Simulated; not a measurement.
# C₂H₇BrSi₂ (SMILES [SiH3]C=C[SiH2]Br): what the fields show

Input file:

```
crystal:
  periodic: [false, false, false]
  atoms:
    - { symbol: Si, position_ang: [-1.6336, 0.6437, -0.6404] }
    - { symbol: C, position_ang: [-0.747, -0.8715, -0.3765] }
    - { symbol: C, position_ang: [0.4342, -1.0716, 0.1606] }
    - { symbol: Si, position_ang: [1.7582, 0.1254, 0.8715] }
    - { symbol: Br, position_ang: [0.69954, 1.70036, 1.94109] }
    - { symbol: H, position_ang: [-0.8176, 1.7029, -1.3269] }
    - { symbol: H, position_ang: [-2.0942, 1.2365, 0.6592] }
    - { symbol: H, position_ang: [-2.8324, 0.4241, -1.4993] }
    - { symbol: H, position_ang: [-1.2928, -1.7157, -0.6914] }
    - { symbol: H, position_ang: [0.8369, -2.0926, 0.2584] }
    - { symbol: H, position_ang: [2.61579, -0.71554, 1.81788] }
    - { symbol: H, position_ang: [2.60036, 0.63639, -0.2134] }
basis:
  gaussian: { orbitals: def2-SVP }
hamiltonian:
  xc: pbe0
  dispersion: d4
relax:
  f_tol: 0.015
  max_steps: 40
output:
  orbitals: {}
```

Run with:

```sh
dft run input.yaml --threads 2 --pin off --max-ram 3072MiB --backend cpu --events-out ev --progress --plain --runs-dir out
```

The fields are those of the relaxed geometry.

The calculation used RKS PBE0-D4/def2-SVP.

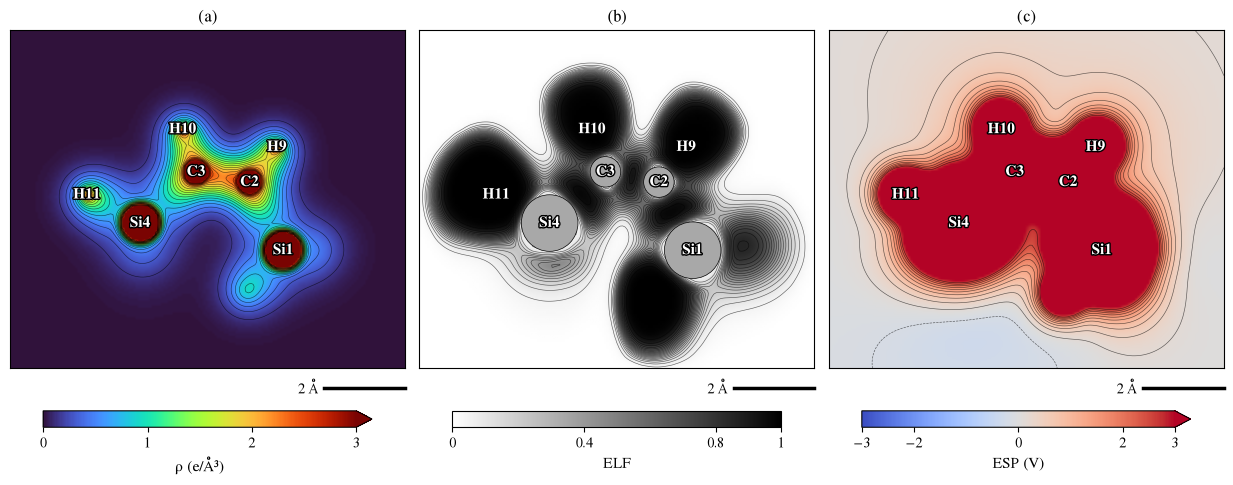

Figure 1. (a) electron density; (b) ELF; (c) electrostatic potential on the plane of atoms C3, Si4 and H11. Grey discs cover the atomic cores in the ELF map.

Question: Describe what can be read from this map.

Answer: Atoms in the plane: Si, C and H.
C–C (1.35 Å): ρ is about 2.2 e/Å³ halfway; the ELF peaks at about 0.90 between the atoms; a covalent bond.
C–Si (1.87 Å): ρ is about 0.97 e/Å³ halfway; the ELF peaks at about 0.95 between the atoms; a shared electron pair.
C–H (1.10 Å): ρ is about 1.9 e/Å³ halfway; the ELF climbs to about 1 towards the hydrogen, as it does in any bond to H (a covalent bond by its length).
Si–H (1.49 Å): ρ at the midpoint is about 0.78 e/Å³; the ELF climbs to about 1 towards the hydrogen.
In this plane, outside the dense part of the molecule, the potential is most negative (−0.3 V) near Br5, which lies off the plane.

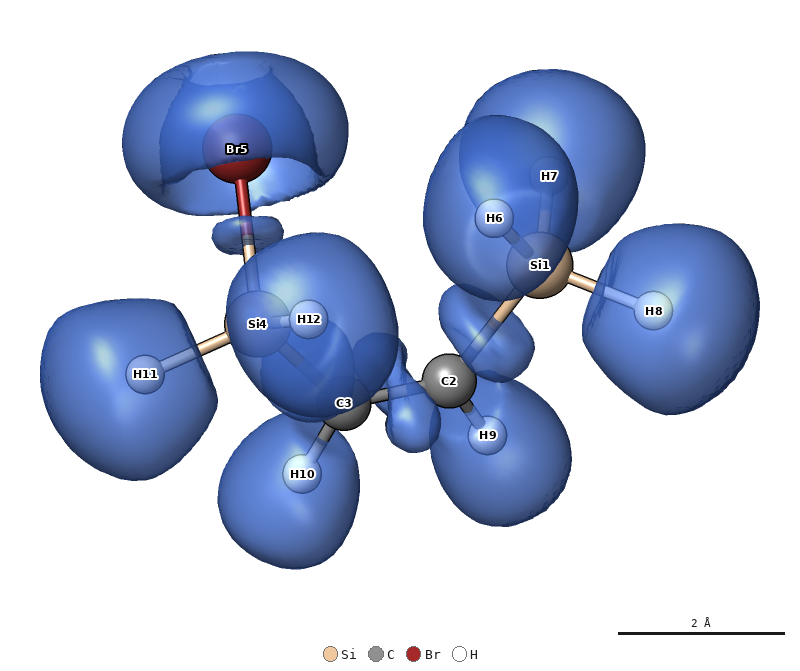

Figure 2. Isosurface of the electron localisation function at 0.8 (blue), seen at a tilt. Core shells and regions of very low density are left out.

Question: Where are the electrons localised?

Answer: At this value the surface marks out one region between bonded Br–Si atoms (shared pairs), one region between bonded C–C atoms (shared pairs), two regions between bonded C–Si atoms (shared pairs), seven regions around hydrogen nuclei and one ring or bowl of non-bonding electrons around Br.

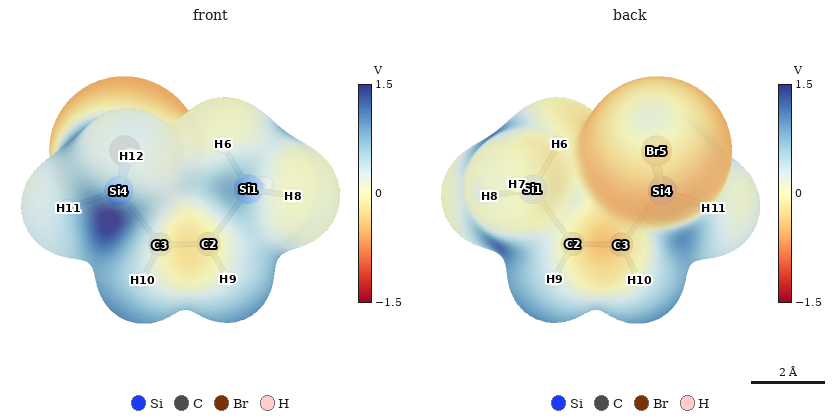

Figure 3. The electrostatic potential painted on the density surface at 0.002 e/bohr³, seen from the front and from behind; the colour scale runs from red (negative) to blue (positive).

Question: Which sites attract a positive test charge, and which a negative one?

Answer: A positive charge is drawn to the negative regions and a negative charge to the positive ones. The most negative region (about −0.6 V) lies over Br5, the most positive (about +1.4 V) over Si4. Br5 shows a σ-hole: about +0.2 V at the tip opposite its bond, against about −0.5 V on its flanks.

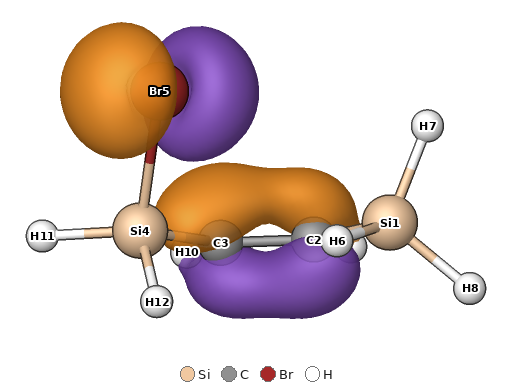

Figure 4. One frontier orbital at ±0.15 Å⁻³ᐟ² (orange and purple are the two phases), seen from one side.

Question: Which orbital is it: HOMO or LUMO?

Answer: The HOMO, at −8.02 eV. By Hirshfeld shares it lies mainly on Br5 (about 50 %), C3 (about 20 %) and C2 (about 15 %).

Cost: the PBE0-D4/def2-SVP relaxation behind this (12 atoms in its input) took 64 s of wall time on 2 threads of Arm Neoverse V2, with a peak memory of 0.36 GiB. The host was shared, so the time is rough. The program was a development build.
